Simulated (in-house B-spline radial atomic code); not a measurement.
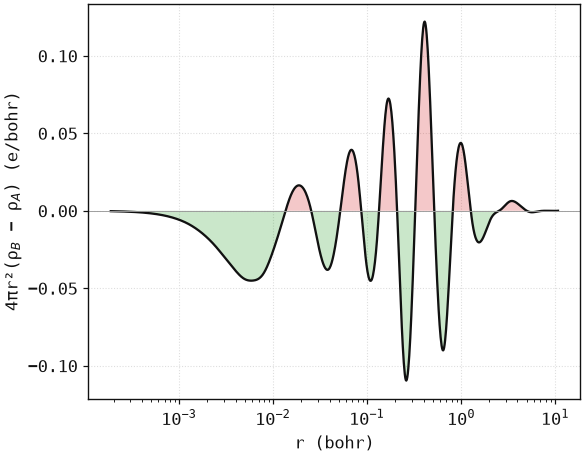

Bh²⁺ (Z = 107, 105 electrons) in [Rn] 5f14 6d4 7s1 (high spin) was computed by two methods: LDA (PW92); PBEsol. Both runs are non-relativistic, spin-polarised and spherical. Computed with an in-house B-spline radial code.

The plot shows the radial density of run B less that of run A; on the logarithmic r axis, areas aren't charges.

A is PBEsol and B is LDA (PW92).

Question: How do the two densities differ?

Answer: B holds 0.040 electrons more than A where the difference is positive (most at r = 0.41 bohr) and as many fewer where it is negative (most at r = 0.26 bohr), out of 105 electrons.

Run times: two timed runs behind this needed 0.54 s of wall time each, on one thread (processor not recorded).
